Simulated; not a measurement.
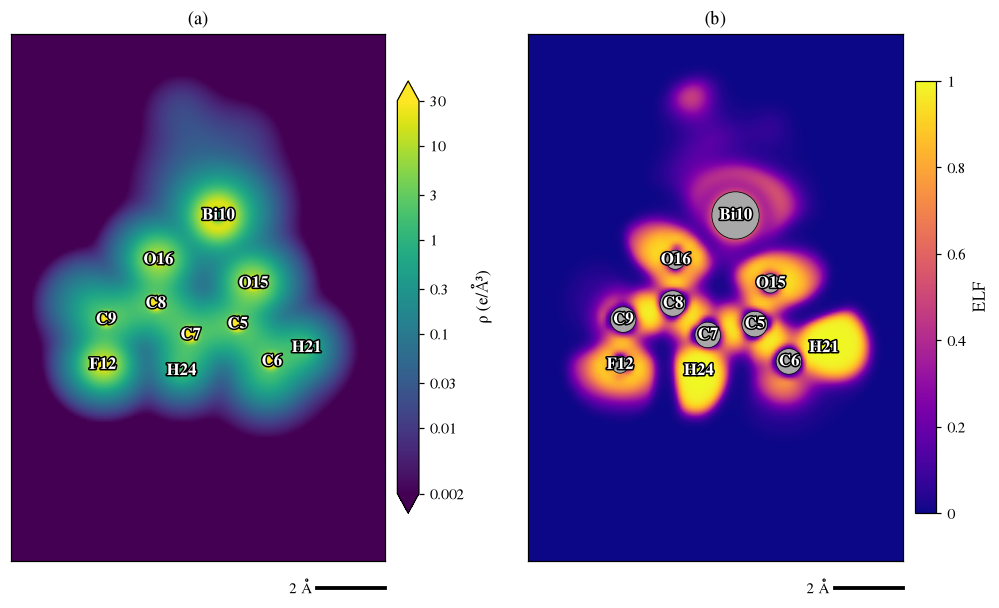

Figure 1: C₉H₈BiF₃NO₂ (charge +1). (a) electron density; (b) ELF on the plane of atoms C6, C5 and O15. Grey discs cover the atomic cores in the ELF map.

Geometry: r2SCAN-D4/def2-SVP; core potentials replace the inner electrons of Bi.

Method: isolated molecule in a Gaussian basis; Kohn-Sham density functional theory, functional PBE0.

Input file:

```
basis:
  gaussian: {orbitals: def2-SVP}
crystal:
  periodic: [false, false, false]
  atoms:
    - {symbol: C, position_ang: [3.874520, -0.230891, 0.615952]}
    - {symbol: C, position_ang: [2.919060, -0.764027, -0.285759]}
    - {symbol: C, position_ang: [2.323535, 0.384629, -0.927244]}
    - {symbol: C, position_ang: [2.999889, 1.520575, -0.337056]}
    - {symbol: C, position_ang: [-1.820307, 1.165622, 0.245354]}
    - {symbol: C, position_ang: [-2.824819, 2.227638, -0.046442]}
    - {symbol: C, position_ang: [-2.144020, -0.190597, -0.017886]}
    - {symbol: C, position_ang: [-1.327266, -1.271146, 0.268051]}
    - {symbol: C, position_ang: [-1.803600, -2.700151, -0.039216]}
    - {symbol: Bi, position_ang: [1.186585, 0.433626, 1.236130]}
    - {symbol: F, position_ang: [-1.810791, -3.415606, 1.082520]}
    - {symbol: F, position_ang: [-3.024272, -2.711427, -0.570864]}
    - {symbol: F, position_ang: [-0.951620, -3.259301, -0.902647]}
    - {symbol: "N", position_ang: [3.900844, 1.128509, 0.590017]}
    - {symbol: O, position_ang: [-0.700026, 1.557171, 0.733132]}
    - {symbol: O, position_ang: [-0.146278, -1.275679, 0.784650]}
    - {symbol: H, position_ang: [4.534245, -0.790965, 1.283984]}
    - {symbol: H, position_ang: [2.706976, -1.814049, -0.497757]}
    - {symbol: H, position_ang: [1.650568, 0.385573, -1.789062]}
    - {symbol: H, position_ang: [2.862336, 2.575393, -0.593390]}
    - {symbol: H, position_ang: [-2.430603, 3.218255, 0.208546]}
    - {symbol: H, position_ang: [-3.103748, 2.196126, -1.112733]}
    - {symbol: H, position_ang: [-3.748904, 2.033710, 0.522802]}
    - {symbol: H, position_ang: [-3.122303, -0.402978, -0.451078]}
total_charge: 1
magnetization: {spin_polarized: false}
hamiltonian: {xc: pbe0}
output: {forces: true, orbitals: {seedname: orbitals}}
```

Command:

```sh
dft run input.yaml --threads 8 --pin off --max-ram 27840MiB --events-out events.jsonl --progress --plain --runs-dir runs
```

Question: Describe what can be read from this map.

Answer: The plane passes through C, Bi, F, O and H nuclei.
C–O (1.28 Å): the density is about 2.8 e/Å³ at the midpoint; the ELF peaks at about 0.85 between the atoms: a polar covalent bond.
C–F (1.33 Å): the density is about 2.4 e/Å³ at the midpoint; the ELF peaks at about 0.85 between the atoms, as expected for a shared but strongly polarised pair.
C–C (1.38 Å): ρ is about 2.1 e/Å³ halfway; the ELF peaks at about 0.95 between the atoms; localised, covalent bonding.
Bi–O (2.21 Å): ρ at the midpoint is about 0.53 e/Å³; the ELF peaks at about 0.85 in the valence shell of O, 0.6 Å from its nucleus, and drops to about 0.15 between the two atoms.
C–H (1.09 Å): the density is about 2 e/Å³ at the midpoint; the ELF climbs to about 1 towards the hydrogen, as it does in any bond to H (a covalent bond by its length).
The ELF also peaks beside F12, O15 and O16, away from the bonds: lone-pair regions.

The run behind this (24 atoms in its input) needed 8.1 s on 8 threads of AMD EPYC 7R43 (Zen 3). The host was shared, so the time is rough. The program was a development build.
